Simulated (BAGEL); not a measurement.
# SiHCl2O2 (SMILES [O][Si](O)(Cl)Cl) at UHF/6-31G(d) (density fitting with qzvpp-jkfit, spherical functions)

Aim: the vertical doublet–quartet gap of SiHCl2O2 at UHF/6-31G* (density fitting with qzvpp-jkfit, spherical functions), from 2 runs. 

Program for the calculation: BAGEL 1.2.2.

7 further runs of the same task are left out: 7 that didn't finish. Runs told in other sessions of the task aren't counted.

## Step 1: Starting point

The species is SiHCl2O2 (6 atoms), meant as a doublet with charge 0. As SMILES, `[O][Si](O)(Cl)Cl`. The coordinates come from a PBE0-D4/def2-TZVP relaxation. This is one conformer, not always the lowest.

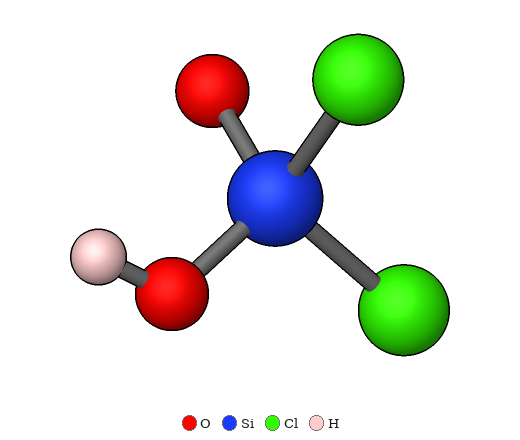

The structure, seen from a chosen angle (oxygen red, silicon blue, chlorine green, hydrogen pink).

## Step 2: The energy at UHF/6-31G(d) (density fitting with qzvpp-jkfit, spherical functions)

input.json reads:

```json
{ "bagel" : [

{
  "title" : "molecule",
  "basis" : "6-31gs.json",
  "df_basis" : "qzvpp-jkfit",
  "angstrom" : true,
  "geometry" : [
    { "atom" : "O", "xyz" : [   -1.226100,    0.180900,    1.211600 ] },
    { "atom" : "Si", "xyz" : [   -0.270900,    0.041200,   -0.123700 ] },
    { "atom" : "O", "xyz" : [    1.051900,   -0.855800,    0.114900 ] },
    { "atom" : "Cl", "xyz" : [   -1.218400,   -0.789200,   -1.696000 ] },
    { "atom" : "Cl", "xyz" : [    0.111400,    2.012000,   -0.434200 ] },
    { "atom" : "H", "xyz" : [    1.594100,   -0.653200,    0.881200 ] }
  ]
},
{ "title" : "uhf", "nopen" : 1 },
{ "title" : "print", "file" : "orbitals.molden", "orbitals" : true }

]}
```

The basis set 6-31G* is read from a file made from the Basis Set Exchange's data (not shown).

Started as:

```sh
$ BAGEL_NUM_THREADS=1 BAGEL input.json > input.out
```

Output:

```text
* using 1 threads per process

  ===============================================================
  ===============================================================

  *** Geometry ***

  { "atom" : "O", "xyz" : [     -2.316993,      0.341851,      2.289592 ] },
  { "atom" : "Si", "xyz" : [     -0.511927,      0.077857,     -0.233759 ] },
  { "atom" : "O", "xyz" : [      1.987803,     -1.617228,      0.217130 ] },
  { "atom" : "Cl", "xyz" : [     -2.302442,     -1.491372,     -3.204976 ] },
  { "atom" : "Cl", "xyz" : [      0.210515,      3.802129,     -0.820519 ] },
  { "atom" : "H", "xyz" : [      3.012412,     -1.234369,      1.665227 ] },

  Number of auxiliary basis functions:      556

  Since a DF basis is specified, we compute 2- and 3-index integrals:
    o Being stored without compression. Storage requirement is 0.031 GB

  Number of basis functions:       84
  Number of electrons      :       65

    * METHOD: MOLECULE                             0.30

  *** Open-shell HF ***

  === Nuclear Repulsion ===
   366.8584939860

      * DIIS with orbital gradients will be used.

  === UHF iteration (6-31gs.json) ===
      0      -1357.75762888          0.05005890           0.21
      1      -1357.80301679          0.05290115           0.21
      2      -1357.83002289          0.04737657           0.21
      3      -1358.28437446          0.00729299           0.21
      4      -1358.31211534          0.00343112           0.21
      5      -1358.32212784          0.00125549           0.21
      6      -1358.32404907          0.00049216           0.21
      7      -1358.32424847          0.00025231           0.21
      8      -1358.32432873          0.00017747           0.21
      9      -1358.32437538          0.00015739           0.21
     10      -1358.32445099          0.00012629           0.21
     11      -1358.32452214          0.00010146           0.21
     12      -1358.32455844          0.00009474           0.21
     13      -1358.32458122          0.00009199           0.21
     14      -1358.32460880          0.00008930           0.21
     15      -1358.32467516          0.00008219           0.21
     16      -1358.32481719          0.00007158           0.22
     17      -1358.32490863          0.00007152           0.21
     18      -1358.32491060          0.00004736           0.21
     19      -1358.32497256          0.00007338           0.21
     20      -1358.32498941          0.00002730           0.21
     21      -1358.32499305          0.00001069           0.21
     22      -1358.32499329          0.00000651           0.21
     23      -1358.32499341          0.00000358           0.21
     24      -1358.32499345          0.00000166           0.21
     25      -1358.32499345          0.00000103           0.22
     26      -1358.32499346          0.00000054           0.22
     27      -1358.32499346          0.00000043           0.21
     28      -1358.32499346          0.00000037           0.21
     29      -1358.32499346          0.00000034           0.21
     30      -1358.32499347          0.00000028           0.21
     31      -1358.32499347          0.00000019           0.21
     32      -1358.32499347          0.00000012           0.21
     33      -1358.32499347          0.00000006           0.21
     34      -1358.32499347          0.00000004           0.21
     35      -1358.32499347          0.00000003           0.21
     36      -1358.32499347          0.00000002           0.21
     37      -1358.32499347          0.00000002           0.21
     38      -1358.32499347          0.00000001           0.21
     39      -1358.32499347          0.00000001           0.21
    * SCF iteration converged.

    * S^2 (UHF) is 0.7559

    * Permanent dipole moment:
           (   -0.642377,     0.141268,    -0.523199) a.u.

    * METHOD: UHF                                  8.66

    * METHOD: PRINT                                0.01

  ===============================================================
```

It took 9.3 s on 1 thread of Arm Neoverse V2, shared host; peak memory 0.13 GiB.

## Step 3: The quartet at the same level

calc.json reads:

```json
{ "bagel" : [

{
  "title" : "molecule",
  "basis" : "6-31gs.json",
  "df_basis" : "qzvpp-jkfit",
  "angstrom" : true,
  "geometry" : [
    { "atom" : "O", "xyz" : [   -1.226100,    0.180900,    1.211600 ] },
    { "atom" : "Si", "xyz" : [   -0.270900,    0.041200,   -0.123700 ] },
    { "atom" : "O", "xyz" : [    1.051900,   -0.855800,    0.114900 ] },
    { "atom" : "Cl", "xyz" : [   -1.218400,   -0.789200,   -1.696000 ] },
    { "atom" : "Cl", "xyz" : [    0.111400,    2.012000,   -0.434200 ] },
    { "atom" : "H", "xyz" : [    1.594100,   -0.653200,    0.881200 ] }
  ]
},
{
  "title" : "uhf",
  "nopen" : 3
},
{
  "title" : "print",
  "file" : "orbitals.molden",
  "orbitals" : true
}

]}
```

The basis set 6-31G* is read from a file made from the Basis Set Exchange's data (not shown).

Started as:

```sh
$ BAGEL_NUM_THREADS=1 BAGEL calc.json > calc.out
```

Output:

```text
* using 1 threads per process

  ===============================================================
  ===============================================================

  *** Geometry ***

  { "atom" : "O", "xyz" : [     -2.316993,      0.341851,      2.289592 ] },
  { "atom" : "Si", "xyz" : [     -0.511927,      0.077857,     -0.233759 ] },
  { "atom" : "O", "xyz" : [      1.987803,     -1.617228,      0.217130 ] },
  { "atom" : "Cl", "xyz" : [     -2.302442,     -1.491372,     -3.204976 ] },
  { "atom" : "Cl", "xyz" : [      0.210515,      3.802129,     -0.820519 ] },
  { "atom" : "H", "xyz" : [      3.012412,     -1.234369,      1.665227 ] },

  Number of auxiliary basis functions:      556

  Since a DF basis is specified, we compute 2- and 3-index integrals:
    o Being stored without compression. Storage requirement is 0.031 GB

  Number of basis functions:       84
  Number of electrons      :       65

    * METHOD: MOLECULE                             0.29

  *** Open-shell HF ***

  === Nuclear Repulsion ===
   366.8584939860

      * DIIS with orbital gradients will be used.

  === UHF iteration (6-31gs.json) ===
      0      -1357.29849583          0.05116869           0.20
      1      -1356.94827922          0.06710936           0.20
      2      -1356.04144418          0.08305152           0.20
      3      -1357.81796018          0.02295950           0.20
      4      -1357.94015009          0.00960960           0.20
      5      -1357.96903661          0.00332036           0.20
      6      -1357.97624683          0.00146428           0.20
      7      -1357.97966578          0.00100952           0.20
      8      -1357.98400868          0.00088860           0.20
      9      -1357.98813440          0.00077038           0.20
     10      -1357.99289223          0.00054274           0.20
     11      -1357.99317718          0.00051706           0.21
     12      -1357.99451891          0.00034555           0.20
     13      -1357.99513031          0.00024505           0.20
     14      -1357.99544279          0.00015293           0.20
     15      -1357.99548673          0.00011366           0.21
     16      -1357.99551421          0.00009268           0.20
     17      -1357.99554204          0.00006485           0.20
     18      -1357.99555375          0.00004900           0.20
     19      -1357.99556303          0.00003582           0.20
     20      -1357.99556879          0.00002329           0.19
     21      -1357.99557118          0.00001824           0.19
     22      -1357.99557254          0.00001480           0.20
     23      -1357.99557358          0.00001171           0.20
     24      -1357.99557406          0.00000996           0.20
     25      -1357.99557462          0.00000787           0.21
     26      -1357.99557496          0.00000653           0.21
     27      -1357.99557534          0.00000432           0.20
     28      -1357.99557544          0.00000270           0.20
     29      -1357.99557547          0.00000210           0.20
     30      -1357.99557549          0.00000121           0.20
     31      -1357.99557550          0.00000077           0.19
     32      -1357.99557550          0.00000059           0.20
     33      -1357.99557550          0.00000046           0.19
     34      -1357.99557550          0.00000029           0.20
     35      -1357.99557550          0.00000021           0.20
     36      -1357.99557550          0.00000015           0.20
     37      -1357.99557550          0.00000012           0.20
     38      -1357.99557550          0.00000009           0.20
     39      -1357.99557550          0.00000005           0.20
     40      -1357.99557550          0.00000003           0.20
     41      -1357.99557550          0.00000002           0.20
     42      -1357.99557550          0.00000002           0.20
     43      -1357.99557550          0.00000002           0.20
     44      -1357.99557550          0.00000001           0.20
     45      -1357.99557550          0.00000001           0.20
     46      -1357.99557550          0.00000001           0.20
    * SCF iteration converged.

    * S^2 (UHF) is 3.7664

    * Permanent dipole moment:
           (   -0.120116,    -0.507796,    -1.587111) a.u.

    * METHOD: UHF                                  9.61

    * METHOD: PRINT                                0.01

  ===============================================================
```

It took 10 s on 1 thread of Arm Neoverse V2, shared host; peak memory 0.14 GiB.

## Step 4: Results

Level: UHF/6-31G* (density fitting with qzvpp-jkfit, spherical functions).

```
                                        quantity           value
                           doublet: total energy  -1358.32499 Eh
                          doublet: dipole moment          2.14 D
                                   doublet: ⟨S²⟩           0.756
                           quartet: total energy  -1357.99558 Eh
                          quartet: dipole moment          4.25 D
                                   quartet: ⟨S²⟩           3.766
vertical energy of the quartet above the doublet        8.964 eV
```

At this shape the quartet lies 8.96 eV (207 kcal/mol) above the doublet.
